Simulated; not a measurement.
```xyz
10

B     0.1024    0.6617   -0.2406
O    -0.0745   -0.3788    2.1552
H    -0.8974   -0.8428    2.0743
N     1.3090    0.1650   -0.7183
H     1.3715   -0.7723   -1.0505
H     2.1879    0.6043   -0.5772
F    -1.0265   -0.0032   -0.4545
S    -0.1203    2.3678    0.5086
H     1.1599    2.6871    0.6425
H    -0.3179    0.5394    2.3561
```

Not at a stationary point (largest force 1.2 eV/Å).

Level of theory: RHF/6-31G*.

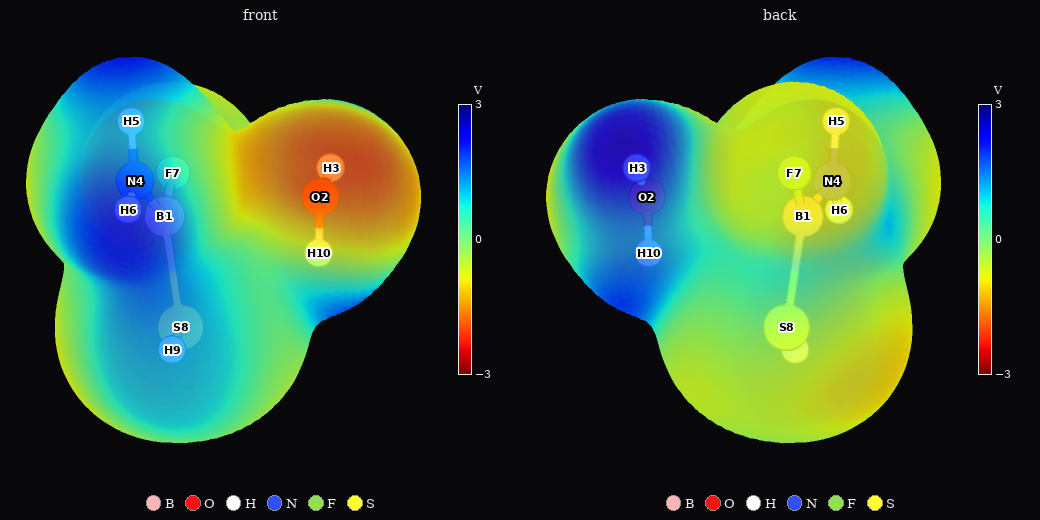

BFH$_{3}$NS···H$_{2}$O. The molecular electrostatic potential painted on the density surface at 0.002 e/bohr³, seen from the front and from behind; the colour scale runs from red (negative) to blue (positive).

> Where is the surface potential most negative and most positive?

The most negative region (about −1.8 V) lies over O2, the most positive (about +2.4 V) over H3. O2 is a likely acceptor of a hydrogen bond.

Cost: the run behind this (10 atoms in its input) needed 26 s on one thread of Intel Xeon Platinum 8488C (Sapphire Rapids), with a peak memory of 0.18 GiB. The host was shared, and the program was a development build.
